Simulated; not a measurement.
# Electrostatic potential of three layers of alpha-In₂Se₃ ferroelectric layer

Three layers of alpha-In₂Se₃ ferroelectric layer between vacuum on both sides (PBE-D3(BJ), 12 × 12 k-points in the plane). The curve is the electrostatic potential energy of an electron, averaged over planes parallel to the surface; zero is the Fermi level.

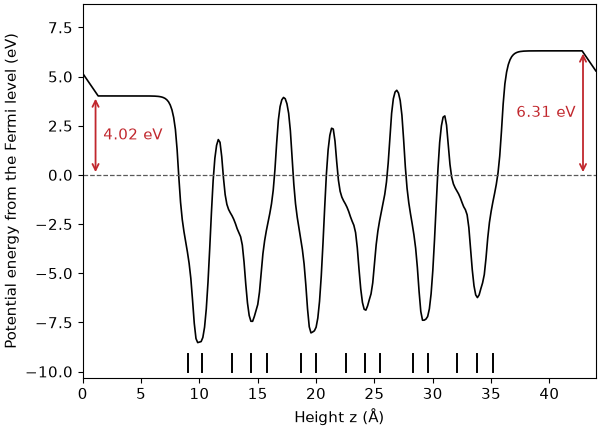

Away from the layers the potential is flat, and its height above the Fermi level is the work function: 6.31 eV on the upper face and 4.02 eV on the lower one. The difference of 2.29 eV is the step that the slab's dipole makes between its two sides. The kink at the cell's edge is the counter-step of the dipole correction. The ticks at the foot mark the 15 atomic layers, 26.1 Å from the first to the last. Near the atoms the curve depends on how their cores are smoothed; only its flat parts count here. The sheet is a model: the run doesn't tell whether it can be made.

Unless a measurement is named, the values are calculated.

Run time: 3 min on 8 threads of Arm Neoverse N1, shared host (SCF, bands and DOS, PBE-D3(BJ), In2Se3, 15 atoms, k-mesh 12×12×1, cutoff 420 eV).
